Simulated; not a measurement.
# C3H6SSi: what the fields show

Input file:

```
crystal:
  periodic: [false, false, false]
  atoms:
    - { symbol: C, position_ang: [-1.6047, 1.3561, 0.5864] }
    - { symbol: C, position_ang: [-0.7938, 0.3749, 0.5299] }
    - { symbol: C, position_ang: [0.2297, 0.2258, -0.5317] }
    - { symbol: Si, position_ang: [1.4479, -1.2999, -0.3804] }
    - { symbol: S, position_ang: [0.6023, 1.2256, -1.8339] }
    - { symbol: H, position_ang: [-1.6552, 2.2212, -0.1559] }
    - { symbol: H, position_ang: [-2.3711, 1.4607, 1.3669] }
    - { symbol: H, position_ang: [-0.8135, -0.3729, 1.2921] }
    - { symbol: H, position_ang: [0.9775, -2.1011, 0.8513] }
    - { symbol: H, position_ang: [2.8067, -0.9471, -0.1621] }
    - { symbol: H, position_ang: [1.2397, -2.2003, -1.5419] }
basis:
  gaussian: { orbitals: def2-SVP }
hamiltonian:
  xc: blyp
relax:
  f_tol: 0.02
  max_steps: 50
output:
  orbitals: {}
```

Command:

```sh
dft run input.yaml --threads 2 --pin off --max-ram 3072MiB --backend cpu --events-out ev --progress --plain --runs-dir out
```

The fields are those of the relaxed geometry.

The calculation used RKS BLYP/def2-SVP.

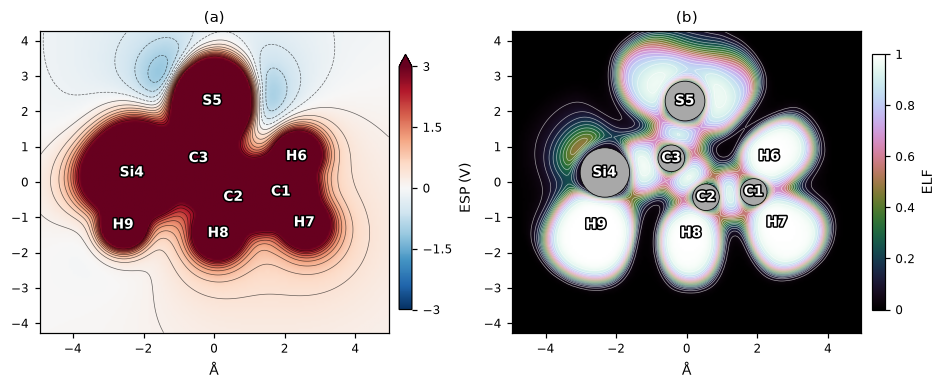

Figure 1. (a) electrostatic potential; (b) electron localisation function on the plane of atoms C3, C2 and H8. Grey discs cover the atomic cores in the ELF map.

**What do the fields say about this system?**

- The plane passes through C, Si, S and H nuclei.
- C–C (1.36 Å): the ELF peaks at about 0.95 between the atoms (a covalent bond).
- C–S (1.67 Å): the ELF peaks at about 0.90 between the atoms; a covalent bond.
- C–Si (1.92 Å): the ELF peaks at about 0.95 between the atoms, as expected for a shared electron pair.
- C–H (1.10 Å): the ELF climbs to about 1 towards the hydrogen, as it does in any bond to H; a covalent bond by its length.
- C–C (1.48 Å): the ELF peaks at about 0.95 between the atoms; a shared electron pair.
- The ELF also peaks beside S5, away from the bonds: lone-pair regions.
- In this plane, outside the dense part of the molecule, the potential is most negative (−1.1 V) near S5.

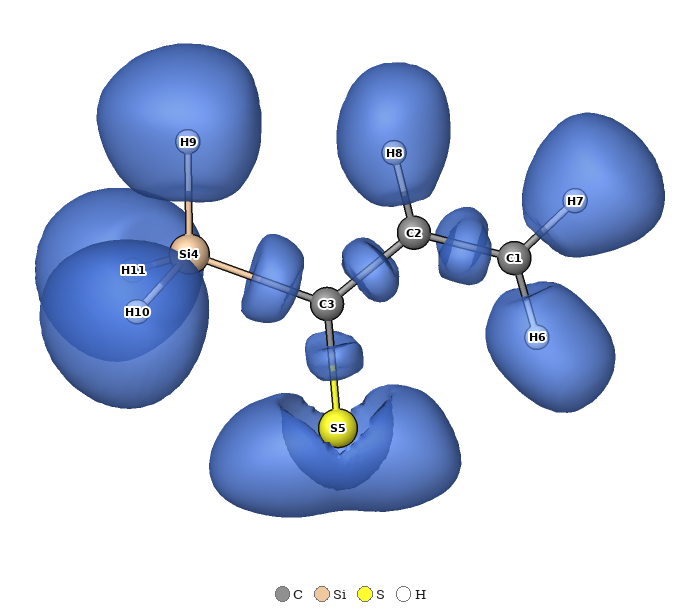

Figure 2. Isosurface of the ELF at 0.8 (blue), seen at a tilt. Only the valence region is drawn (cores and ρ < 0.01 e/Å³ removed).

**Identify the bonds, lone pairs and shells in this picture.**

The surface consists of two regions between bonded C–C atoms (shared pairs), one region between bonded C–S atoms (shared pairs), one region between bonded C–Si atoms (shared pairs), six regions around hydrogen nuclei and one ring or bowl of non-bonding electrons around S.

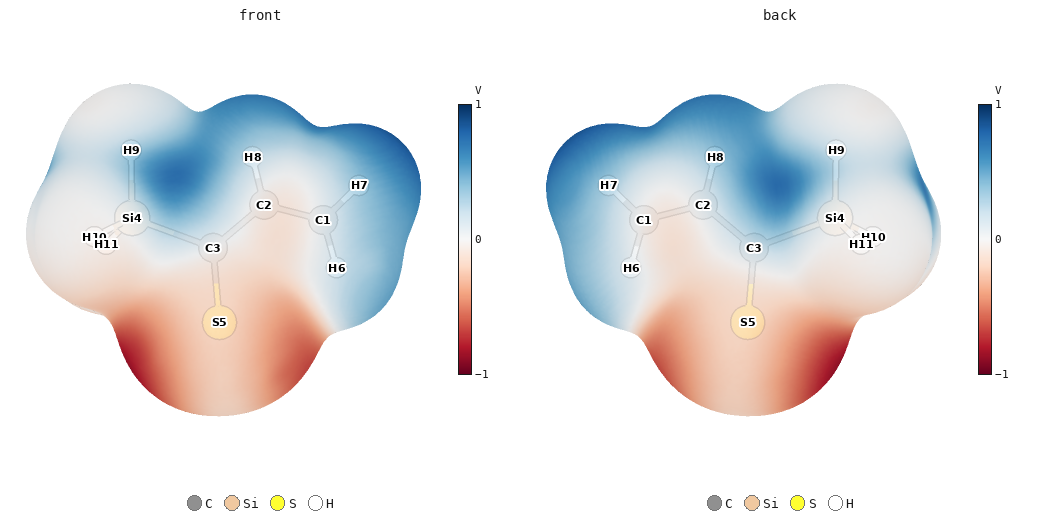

Figure 3. The molecular electrostatic potential painted on the density surface at 0.001 e/bohr³, seen from the front and from behind; the colour scale runs from red (negative) to blue (positive).

**Which sites attract a positive test charge, and which a negative one?**

A positive charge is drawn to the negative regions and a negative charge to the positive ones. The most negative region (about −0.8 V, or −18 kcal/mol for a unit charge) lies over S5, the most positive (about +0.8 V, or +18 kcal/mol for a unit charge) over H7.

The BLYP/def2-SVP relaxation behind this (11 atoms in its input) took 15 s of wall time on 2 threads of Arm Neoverse V1, with a peak memory of 0.15 GiB. The host was shared with other jobs. The program was a development build.
